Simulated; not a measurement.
# Sensitivity of the G0W0 gap of C3N4 (graphitic carbon nitride, triazine, flat)

Aim: change settings of a G0W0 run on C3N4 (graphitic carbon nitride, triazine, flat) and see what moves.

Main program and level: unnamed code; G0W0 on PBE, plane waves, PAW; PAW set soft_1.

In doubt: GW ran without a cut-off Coulomb interaction for the vacuum (step 5), so the values of those runs are not to be relied on.

### 1. Starting point

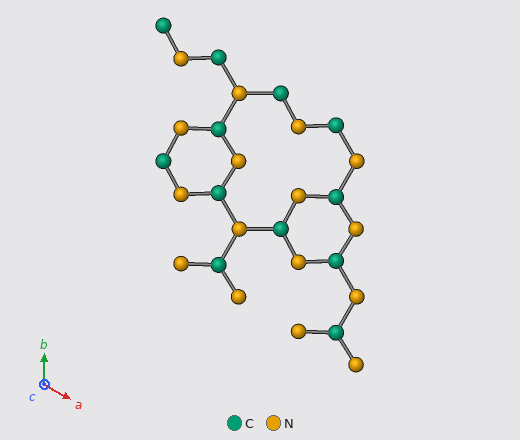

The cell as given, from above (carbon teal, nitrogen orange). 2×2×1 cells are drawn.

The cell holds 7 atoms: 3 C and 4 N. Cell: a = 4.782 Å, b = 4.782 Å, c = 23.200 Å, α = 90.0°, β = 90.0°, γ = 120.0°. Vacuum lies along c.

As a file:

```xyz
7
Lattice="4.7817 0.0000 0.0000 -2.3908 4.1410 0.0000 0.0000 0.0000 23.2000" Properties=species:S:1:pos:R:3
C    -1.1242    3.4920   11.6000
C     2.3908    1.2981   11.6000
C     1.1242    3.4920   11.6000
N     1.2203    0.6758   11.6000
N     0.0000    2.7894   11.6000
N     3.5614    0.6758   11.6000
N     2.3908    2.7607   11.6000
```

The structure was relaxed with PBE. The runs that relaxed it are not among those shown. The Coulomb interaction is cut off across the vacuum.

### 2. The base run: 3×3×1 mesh, 254 empty bands, screening to 39 eV, PAW set soft_1 files

Now the one-shot GW correction: screening in the RPA, then the self-energy of the levels asked for. This step takes PAW set soft_1 files.

Input file input.yaml:

```yaml
crystal:
  lattice:
    - [4.7816677628, 0.0, 0.0]
    - [-2.3908338814, 4.141045755, 0.0]
    - [0.0, 0.0, 23.2]
  atoms:
    - { symbol: C, position: [0.1865246384, 0.8432623192, 0.5] }
    - { symbol: C, position: [0.6567376808, 0.3134753616, 0.5] }
    - { symbol: C, position: [0.6567376808, 0.8432623192, 0.5] }
    - { symbol: "N", position: [0.3368037031, 0.1631962969, 0.5] }
    - { symbol: "N", position: [0.3368037031, 0.6736074062, 0.5] }
    - { symbol: "N", position: [0.8263925938, 0.1631962969, 0.5] }
    - { symbol: "N", position: [0.8333333333, 0.6666666667, 0.5] }
  periodic: [true, true, false]
kpoints:
  mp_grid: { grid: [3, 3, 1] }
hamiltonian:
  xc: pbe
  pseudopotentials: { kind: paw, paw: { folder: soft_1 } }
scf:
  occupations: { method: fixed }
gw:
  n_empty_bands: 254
  ecut_chi: 39.0
  qp_bands: [v2, c2]
  qp_kpoints: band_edges
  screening: { model: contour_deformation }
```

Launch:

```
$ dft run input.yaml --threads 4 --pin off --max-ram 17510MiB --backend cpu --events-out ev --progress --plain --runs-dir out
```

Numbers of over 12 decimals in the logs are rounded to 6 here.

Output:

```text
Engine: dft, aarch64-unknown-linux-gnu
Pseudopotentials: kind: paw
Pseudopotential: C, paw, valence charge 4, recommended cutoff 420 eV (normal), soft_1/C.paw
Pseudopotential: N, paw, valence charge 5, recommended cutoff 420 eV (normal), soft_1/N.paw
Functional definition: PBE
  parameter kappa = 0.804
  parameter beta = 0.066725
  exchange = pbe_x(kappa = kappa, mu = beta*pi^2/3)
  correlation = pbe_c(beta = beta)
Crystal: 7 atoms, lattice volume = 459.386 Å³
Basis set: ecut = 420 eV, 8879 PW (Γ)
Bands: 23, of which v1, the nominal top of the filled ones, is band 16 counted from 1 (15 counted from 0)
Symmetry: 12 space group operations
Space group: P-6m2 (ITA 187), of the structure as read, at distance tolerance 7.7e-5 Å
k-points: 3 of 9 (time reversal used)
Non-local potential: C, projectors of the file, l = 0: 2, l = 1: 2, l = 2: 1
Non-local potential: N, projectors of the file, l = 0: 2, l = 1: 2, l = 2: 1
PAW form: soft (Blöchl's): semilocal exchange-correlation on the pseudo side does not see the compensation charge
PAW one-centre angular grid: C, 110 points (default); XC on 64 Gauss nodes
PAW one-centre angular grid: N, 110 points (default); XC on 64 Gauss nodes
Initial density: superposition of atomic densities (neutral atoms: chi_scale 0, normalization atom)
Initial wavefunctions: pseudopotential atomic-orbital guess
Functional: x = pbe(κ = 0.804, μ = 0.219515), c = pbe(β = 0.066725)
SCF iter   1: F=—  HF=-2290.583921 eV  |F-HF|=—  |Δ(HF+E_count)|=         —  Δρ=5.71e-2  dr2=1.31e1  ethr=3.10e-3  ⟨swp⟩=6.7  Hψ=378  notcnv=0  defer=15
preconditioner: auto → Resta (q_TF=auto, 1.750 Å⁻¹)  ε∞=1.4  [insulator: Δε(μ)=3.847 eV  Ē_g=16.549 eV  n_scr=54 (ndim 8)  ℏωp=9.8 eV  f_vac=0.810  ε∞_Penn≈1.4  vacuum switching on, ρ_ref=2.0e-2 e/Å³]
SCF iter   2: F=—  HF=-2287.006205 eV  |F-HF|=—  |Δ(HF+E_count)|=    3.58e0  Δρ=3.14e-2  dr2=2.94e0  ethr=3.10e-3  ⟨swp⟩=3.7  Hψ=190  notcnv=0  defer=15
SCF iter   3: F=—  HF=-2286.354644 eV  |F-HF|=—  |Δ(HF+E_count)|=   6.52e-1  Δρ=1.16e-2  dr2=4.22e-1  ethr=3.10e-3  ⟨swp⟩=3.0  Hψ=157  notcnv=0  defer=15
SCF iter   4: F=—  HF=-2286.274866 eV  |F-HF|=—  |Δ(HF+E_count)|=   7.98e-2  Δρ=5.44e-3  dr2=8.56e-2  ethr=1.32e-3  ⟨swp⟩=2.7  Hψ=137  notcnv=0  defer=14
SCF iter   5: F=—  HF=-2286.258588 eV  |F-HF|=—  |Δ(HF+E_count)|=   1.63e-2  Δρ=1.51e-3  dr2=3.26e-3  ethr=2.67e-4  ⟨swp⟩=2.0  Hψ=113  notcnv=0  defer=15
SCF iter   6: F=—  HF=-2286.259068 eV  |F-HF|=—  |Δ(HF+E_count)|=   4.80e-4  Δρ=3.11e-4  dr2=2.00e-4  ethr=1.02e-5  ⟨swp⟩=3.0  Hψ=110  notcnv=0  defer=15
SCF iter   7: F=—  HF=-2286.259148 eV  |F-HF|=—  |Δ(HF+E_count)|=   8.04e-5  Δρ=4.62e-5  dr2=5.64e-6  ethr=6.24e-7  ⟨swp⟩=2.3  Hψ=120  notcnv=0  defer=15
SCF iter   8: F=—  HF=-2286.259151 eV  |F-HF|=—  |Δ(HF+E_count)|=   2.45e-6  Δρ=2.32e-5  dr2=1.77e-6  ethr=1.76e-8  ⟨swp⟩=3.0  Hψ=140  notcnv=0  defer=15
SCF iter   9: F=-2286.259150 eV  HF=-2286.259150 eV  |F-HF|=7.32e-8  |Δ(HF+E_count)|=   6.99e-7  Δρ=5.72e-6  dr2=9.66e-8  ethr=3.13e-10  ⟨swp⟩=17.3  Hψ=591  notcnv=0
SCF 1 converged in 9 iterations: F = -2286.259150 eV  dr2 = 9.66e-8
[...]
NSCF: frozen V_eff on 3 k-points
G₀W₀ screening: q 1/3
[... further progress lines ...]
NSCF: frozen V_eff on 1 k-points
SCF converged after 9 iterations
Free energy (F): -2286.259150 eV
Harris-Foulkes:  -2286.259150 eV  (|F-HF|=7.32e-8)
Internal energy: -2286.259150 eV  (E = F + TS)
E sigma→0 (E₀):  -2286.259150 eV
Fermi energy:    -4.516078 eV
--- Per-component energies (eV) ---
  E_band       = -456.148660
  E_kinetic    = 780.598580
  E_local      = -25813.580342  (includes V_loc(G=0)·N_el)
  E_nonlocal   = 210.199900
  E_hartree    = 12469.932931
  E_xc         = -373.400497
  E_vxc        = -467.701298  (∫ρ·V_xc dr)
  E_paw        = -813.229084  (= ΣΔE_a)
  E_vpaw       = -105.553050  (= ΣTr[D̂ρ^β])
  E_aug_tail   = 0.003837  (compensation charges beyond the density's cutoff)
  E_ewald      = 11253.215524
  E_smearing   = -0.000000  (= −TS)
  E_closure    = 0.000000  (closes the sum)
  Σ components = -2286.259150   (vs F -2286.259150, Δ=0.00e0)
--- Band table (eV) ---
  k-point 0: bands = [... 12 lower, -8.1521, -7.1655, -4.5161, -4.5161, -2.8777, -2.8777, -0.9264 (-0.9267°), -0.2067 (-0.2222°), ... 3 higher]
  k-point 1: bands = [... 12 lower, -8.3290, -6.7327, -6.3939, -4.8441, -2.3147, -1.3322, 0.0187 (0.0184°), 0.7603 (0.7456°), ... 3 higher]
  k-point 2: bands = [... 12 lower, -7.9723, -7.9236, -6.2087, -5.5847, -2.4983, 0.0333, 1.6274 (1.6274°), 1.7992 (1.7991°), ... 3 higher]
  ° read free of the cell's end (the report's vacuum.weakly_bound_levels)
--- G₀W₀: contour deformation, 6 samples at zero and on the imaginary axis and 1 off it, 9 q-points, 254 empty bands' worth ---
  eigenvalues of the whole cell's RPA ε∞ on this k-mesh (on a slab, of 1 + 4πα/V) = 1.0744, 1.6369, 1.6369; static W/v taken at q = 0 is 0.741149
  gw.qp_kpoints: band_edges: 3 of 3 stored k-points solved, in 1 pass; an edge of the gap read off the rows below is read off those points alone
  `?` marks the rows in doubt; gw_qp.tsv's column doubts and the gw_qp event give each row's grounds
    ik  band        ε_KS         Σx   Σc(E_QP)       V_xc       Z   E_QP_lin       E_QP  E_QP is
     0    15     -4.5161   -24.3381     4.1298   -19.4882  0.7627    -5.2489    -5.2361  root
     0    16     -4.5161   -24.3381     4.1298   -19.4882  0.7627    -5.2489    -5.2361  root
     0    17     -2.8777   -10.3882    -2.9170   -15.3307  0.7882    -0.7488    -0.8522  root ?
     0    18     -2.8777   -10.3882    -2.9170   -15.3307  0.7882    -0.7488    -0.8522  root ?
     1    15     -6.3939   -23.9988     4.6262   -18.5520  0.7191    -7.2441    -7.2145  root
     1    16     -4.8441   -24.2773     4.2370   -19.2769  0.7562    -5.6229    -5.6073  root
     1    17     -2.3147   -10.8054    -3.1642   -16.1048  0.7778    -0.0351    -0.1794  root ?
     1    18     -1.3322   -10.3459    -3.5472   -15.9934  0.7676     0.9612     0.7680  root ?
     2    15     -6.2087   -20.1411     2.2733   -17.5010  0.7706    -6.5779    -6.5755  root
     2    16     -5.5847   -23.7962     4.3566   -18.6326  0.7396    -6.4139    -6.3918  root
     2    17     -2.4983   -10.3651    -3.0724   -15.5508  0.7830    -0.2551    -0.3850  root ?
     2    18      0.0333   -10.7222    -4.4499   -17.2087  0.7206     2.4216     2.0700  root ?
```

It took 31 s on 4 threads of Arm Neoverse V1, shared host; peak memory 2 GiB.

Numbers from this step:

```
bands summed                                 : 270
plane waves in the screening matrix          : 269
q-points in the mesh                         : 9
G0W0 gap on the mesh                         : 4.384 eV
k of the valence top                         : 0, 0, 0
k of the conduction bottom                   : 0, 0, 0
starting gap on the mesh                     : 1.638 eV
Z at the valence top                         : 0.7627
Z at the conduction bottom                   : 0.7882
least direct G0W0 gap on the computed points : 4.384 eV
```

The gap on the mesh goes from 1.64 eV to 4.38 eV, a correction of +2.75 eV. The program marks an edge row as in doubt. Between the two edge states, bare exchange in place of the xc potential would open the gap by 9.79 eV, and correlation takes back 7.05 eV.

### 3. Variant: frequency model

Edit input.yaml of step 2 so:

```diff
@@ -26,2 +26,2 @@
   qp_kpoints: band_edges
-  screening: { model: contour_deformation }
+  screening: { model: godby_needs }
```

Output:

```text
[...]
Crystal: 7 atoms, lattice volume = 459.386 Å³
Basis set: ecut = 420 eV, 8879 PW (Γ)
Bands: 23, of which v1, the nominal top of the filled ones, is band 16 counted from 1 (15 counted from 0)
[... 1 set-up line as in the run before ...]
[...]
k-points: 3 of 9 (time reversal used)
[...]
SCF iter   1: F=—  HF=-2290.583921 eV  |F-HF|=—  |Δ(HF+E_count)|=         —  Δρ=5.71e-2  dr2=1.31e1  ethr=3.10e-3  ⟨swp⟩=6.7  Hψ=378  notcnv=0  defer=15
[...]
SCF iter   9: F=-2286.259150 eV  HF=-2286.259150 eV  |F-HF|=7.32e-8  |Δ(HF+E_count)|=   6.99e-7  Δρ=5.72e-6  dr2=9.66e-8  ethr=3.13e-10  ⟨swp⟩=17.3  Hψ=591  notcnv=0
SCF 1 converged in 9 iterations: F = -2286.259150 eV  dr2 = 9.66e-8
[...]
NSCF: frozen V_eff on 3 k-points
G₀W₀ screening: q 1/3
[... further progress lines ...]
[...]
SCF converged after 9 iterations
Free energy (F): -2286.259150 eV
[...]
GN-PPA: 110694/586609 pairs with Re ω̃² < 0 across q-mesh
[...]
0    15     -4.5161   -24.3381     4.1153   -19.4882  0.8119    -5.2546    -5.2507  root
     0    16     -4.5161   -24.3381     4.1153   -19.4882  0.8119    -5.2546    -5.2507  root
     0    17     -2.8777   -10.3882    -2.7319   -15.3307  0.8316    -0.6415    -0.6671  root
     0    18     -2.8777   -10.3882    -2.7319   -15.3307  0.8316    -0.6415    -0.6671  root
     1    15     -6.3939   -23.9988     4.4594   -18.5520  0.8008    -7.3894    -7.3813  root
     1    16     -4.8441   -24.2773     4.2005   -19.2769  0.8093    -5.6487    -5.6439  root
     1    17     -2.3147   -10.8054    -2.9030   -16.1048  0.8267     0.1143     0.0818  root
     1    18     -1.3322   -10.3459    -3.1921   -15.9934  0.8264     1.1607     1.1231  root
     2    15     -6.2087   -20.1411     2.2541   -17.5010  0.8179    -6.5956    -6.5948  root
     2    16     -5.5847   -23.7962     4.2564   -18.6326  0.8051    -6.4983    -6.4920  root
     2    17     -2.4983   -10.3651    -2.8426   -15.5508  0.8295    -0.1250    -0.1552  root
     2    18      0.0333   -10.7222    -3.7339   -17.2087  0.8165     2.8433     2.7860  root
[key lines of the parts left out:]
Fermi energy:    -4.516078 eV
```

It took 29 s on 4 threads; peak memory 2 GiB; 1.8 min of CPU time.

The G0W0 gap on the mesh is 4.584 eV.

Against the base:

| setting | base | variant |
| --- | --- | --- |
| frequency model | contour deformation | plasmon pole |

| quantity | variant | base |
| --- | --- | --- |
| starting gap on the mesh | 1.638 | 1.638 |
| G0W0 gap on the mesh | 4.584 | 4.384 |
| least direct G0W0 gap on the computed points | 4.584 | 4.384 |
| Z at the valence top | 0.812 | 0.763 |
| Z at the conduction bottom | 0.832 | 0.788 |

### 4. Variant: taller cell

The cell differs from the one that the last finished run ended in (c 23.200 → 35.200 Å).

Edit input.yaml of step 3 so:

```diff
@@ -4,3 +4,3 @@
     - [-2.3908338814, 4.141045755, 0.0]
-    - [0.0, 0.0, 23.2]
+    - [0.0, 0.0, 35.2]
   atoms:
@@ -22,3 +22,3 @@
 gw:
-  n_empty_bands: 254
+  n_empty_bands: 385
   ecut_chi: 39.0
@@ -26,2 +26,2 @@
   qp_kpoints: band_edges
-  screening: { model: godby_needs }
+  screening: { model: contour_deformation }
```

Output:

```text
[...]
Crystal: 7 atoms, lattice volume = 696.999 Å³
Basis set: ecut = 420 eV, 13443 PW (Γ)
Bands: 23, of which v1, the nominal top of the filled ones, is band 16 counted from 1 (15 counted from 0)
[... 1 set-up line as in the run before ...]
[...]
k-points: 3 of 9 (time reversal used)
[...]
SCF iter   1: F=—  HF=-2290.585304 eV  |F-HF|=—  |Δ(HF+E_count)|=         —  Δρ=4.64e-2  dr2=1.31e1  ethr=3.10e-3  ⟨swp⟩=7.0  Hψ=394  notcnv=0  defer=15
[...]
SCF iter   9: F=-2286.258962 eV  HF=-2286.258962 eV  |F-HF|=5.16e-9  |Δ(HF+E_count)|=   5.83e-9  Δρ=1.85e-6  dr2=1.33e-8  ethr=3.13e-10  ⟨swp⟩=28.3  Hψ=576  notcnv=0
SCF 1 converged in 9 iterations: F = -2286.258962 eV  dr2 = 1.33e-8
[...]
G₀W₀ screening: q 1/3
[... further progress lines ...]
[...]
SCF converged after 9 iterations
Free energy (F): -2286.258962 eV
[...]
0    15     -4.5163   -24.3381     4.1246   -19.4882  0.7630    -5.2546    -5.2416  root
     0    16     -4.5163   -24.3381     4.1246   -19.4882  0.7630    -5.2546    -5.2416  root
     0    17     -2.8779   -10.3882    -2.9165   -15.3307  0.7883    -0.7484    -0.8519  root ?
     0    18     -2.8779   -10.3882    -2.9165   -15.3307  0.7883    -0.7484    -0.8519  root ?
     1    15     -6.3941   -23.9988     4.6216   -18.5521  0.7193    -7.2492    -7.2193  root
     1    16     -4.8443   -24.2774     4.2317   -19.2769  0.7564    -5.6287    -5.6129  root
     1    17     -2.3149   -10.8054    -3.1640   -16.1049  0.7780    -0.0350    -0.1794  root ?
     1    18     -1.3324   -10.3459    -3.5472   -15.9934  0.7678     0.9609     0.7678  root ?
     2    15     -6.2089   -20.1412     2.2717   -17.5010  0.7708    -6.5799    -6.5775  root
     2    16     -5.5849   -23.7963     4.3515   -18.6326  0.7398    -6.4195    -6.3971  root
     2    17     -2.4985   -10.3651    -3.0722   -15.5508  0.7832    -0.2551    -0.3850  root ?
     2    18      0.0331   -10.7223    -4.4505   -17.2087  0.7208     2.4209     2.0692  root ?
[key lines of the parts left out:]
Fermi energy:    -4.516301 eV
```

Elapsed: 87 s, on 4 threads; peak memory 4.4 GiB; 5.4 min of CPU time.

The G0W0 gap on the mesh is 4.390 eV.

Against the base:

```csv
setting,base,variant
empty bands,254,385
cell height (Å),23.2,35.2
```

```csv
quantity,variant,base
starting gap on the mesh,1.638,1.638
G0W0 gap on the mesh,4.390,4.384
least direct G0W0 gap on the computed points,4.390,4.384
Z at the valence top,0.763,0.763
Z at the conduction bottom,0.788,0.788
```

### 5. Variant: repeated sheets, Coulomb interaction not cut

The cell differs from the one that the last finished run ended in (c 35.200 → 8.000 Å).

Edit input.yaml of step 4 so:

```diff
@@ -4,3 +4,3 @@
     - [-2.3908338814, 4.141045755, 0.0]
-    - [0.0, 0.0, 35.2]
+    - [0.0, 0.0, 8.0]
   atoms:
@@ -13,3 +13,3 @@
     - { symbol: "N", position: [0.8333333333, 0.6666666667, 0.5] }
-  periodic: [true, true, false]
+  periodic: [true, true, true]
 kpoints:
@@ -22,3 +22,3 @@
 gw:
-  n_empty_bands: 385
+  n_empty_bands: 87
   ecut_chi: 39.0
```

Output:

```text
[...]
Crystal: 7 atoms, lattice volume = 158.409 Å³
Basis set: ecut = 420 eV, 3057 PW (Γ)
Bands: 23, of which v1, the nominal top of the filled ones, is band 16 counted from 1 (15 counted from 0)
[... 1 set-up line as in the run before ...]
[...]
k-points: 3 of 9 (time reversal used)
[...]
SCF iter   1: F=—  HF=-2290.581513 eV  |F-HF|=—  |Δ(HF+E_count)|=         —  Δρ=9.72e-2  dr2=1.31e1  ethr=3.10e-3  ⟨swp⟩=5.0  Hψ=306  notcnv=0  defer=15
[...]
SCF iter   8: F=-2286.258618 eV  HF=-2286.258618 eV  |F-HF|=4.10e-9  |Δ(HF+E_count)|=   1.13e-6  Δρ=7.16e-6  dr2=3.58e-8  ethr=3.13e-10  ⟨swp⟩=9.7  Hψ=399  notcnv=0
SCF 1 converged in 8 iterations: F = -2286.258618 eV  dr2 = 3.58e-8
[...]
G₀W₀ screening: q 1/3
[... further progress lines ...]
[...]
SCF converged after 8 iterations
Free energy (F): -2286.258618 eV
[...]
0    15     -0.2271   -24.3301     4.2931   -19.4880  0.7594    -0.7833    -0.7761  root
     0    16     -0.2271   -24.3301     4.2931   -19.4880  0.7594    -0.7833    -0.7761  root
     0    17      1.4115   -10.4145    -2.9871   -15.3324  0.7840     3.4322     3.3423  root
     0    18      1.4115   -10.4145    -2.9871   -15.3324  0.7840     3.4322     3.3423  root
     1    15     -2.1051   -24.0046     4.7859   -18.5516  0.7141    -2.7877    -2.7722  root
     1    16     -0.5551   -24.2726     4.3999   -19.2768  0.7527    -1.1602    -1.1511  root
     1    17      1.9742   -10.8288    -3.2329   -16.1059  0.7735     4.1452     4.0184  root ?
     1    18      2.9581   -10.3712    -3.6141   -16.0130  0.7628     5.1503     4.9859  root ?
     2    15     -1.9198   -20.1262     2.4288   -17.5009  0.7659    -2.1169    -2.1162  root
     2    16     -1.2958   -23.7971     4.5196   -18.6323  0.7359    -1.9550    -1.9410  root
     2    17      1.7912   -10.4005    -3.1350   -15.5575  0.7788     3.9270     3.8132  root ?
     2    18      4.3245   -10.7360    -4.4864   -17.2386  0.7180     6.6277     6.3407  root ?
[key lines of the parts left out:]
Fermi energy:    -0.227145 eV
```

Elapsed: 3.5 s, on 4 threads; peak memory 0.49 GiB; 11 s of CPU time.

Against the base:

```csv
setting,base,variant
empty bands,254,87
cell height (Å),23.2,8.0
Coulomb cut-off,across the vacuum,none
```

```csv
quantity,variant,base
starting gap on the mesh,1.639,1.638
G0W0 gap on the mesh,4.118,4.384
least direct G0W0 gap on the computed points,4.118,4.384
Z at the valence top,0.759,0.763
Z at the conduction bottom,0.784,0.788
```

### 6. Summary of results

```json
{
  "base": "4.38 eV, 31 s",
  "frequency model": "4.58 eV, 29 s",
  "taller cell": "4.39 eV, 87 s",
  "repeated sheets, Coulomb interaction not cut": "4.12 eV, 3.5 s"
}
```

Frequency model: the gap moves by +0.20 eV. Taller cell: the gap moves by +0.01 eV and the time by a factor of 2.8. The variant differs from the base in empty bands and cell height together, so the change can't be laid to one of them. Repeated sheets, Coulomb interaction not cut: the gap moves by −0.27 eV and the time by a factor of 0.11; such settings are too crude to quote. The variant differs from the base in empty bands, cell height and Coulomb cut-off together, so the change can't be laid to one of them. All runs here use a coarse mesh and modest cutoffs; they test settings and are not final values. Mesh or cutoff lie under what a gap needs, so these runs test behaviour and cost; their gaps are not to be quoted. The mesh in the plane is coarse for a sheet; gap and any exciton binding can still move on denser ones. The program marks a band-edge row as in doubt, so the gap is less sure than its digits.

[Paths, hosts, dates, memory and timing lines, banners, echoed tables and standing remarks are left out of the program output.]

[Logs are printed without paths, hosts, clocks, repeated set-up lines and the standing remarks that a program may print on its own settings, such as how far it seeks lower states.]

[Runs of the session that timed out or met a known fault of the program may be left out.]

[Cells called generated may have been cut or substituted from an entry of the Crystallography Open Database or the Materials Project.]

[Hosts, paths, dates, database ids (printed as entryN), source tags and the programs' standing remarks are cut or masked in the printed files.]
